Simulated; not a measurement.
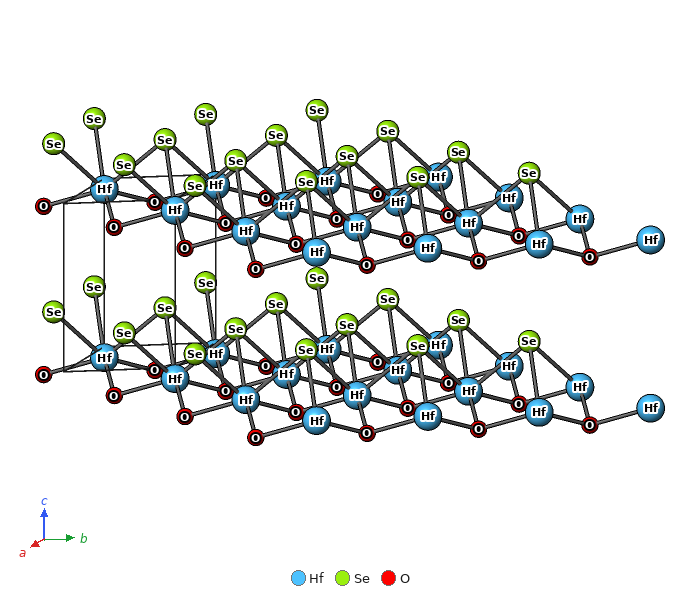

HfSeO (space group P3m1, No. 156): the end point of a relaxation with DFT PBEsol, scalar-relativistic, plane waves, PAW; the starting structure was generated, so it need not be a known form of this composition.

Bonds are taken as Hf–O below 2.4 Å and Hf–Se below 3 Å; no other contact counts. The graph is simplified in the usual way: terminal and isolated atoms are pruned, two-connected atoms become edges.

What kind of net remains, and which atoms are its nodes?

Answer. A binodal (3,6)-connected, two-periodic (layers) net: Se and O are 3-connected nodes; Hf is a 6-connected node, in the ratio 2:1.

Which named net is it?

Answer. It is the kgd net, known from the layers of CdI2 (1T type).

How do the layers lie?

Answer. The layers lie parallel to (001).

Give the point symbol of each node (shortest cycle at each angle).

Answer. Se and O: 4³; Hf: 4⁶·6⁶·8³.

Give the first eight terms of the coordination sequence (nodes one, two, three … edges away).

Answer. Se and O: 3, 12, 9, 24, 15, 36, 21, 48; Hf: 6, 6, 18, 12, 30, 18, 42, 24.

The simplified net, drawn on the atoms' positions. Nodes are coloured by element. One layer is drawn. Short stubs are edges that leave the cut-out.

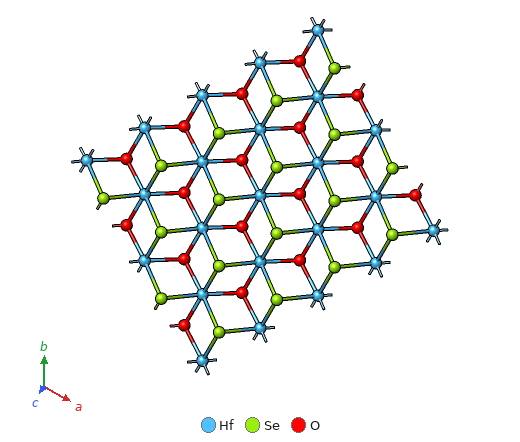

The PBEsol cell relaxation behind this (3 atoms in its input) took 48 s (wall time) on one thread (processor not recorded). The program was a development build.
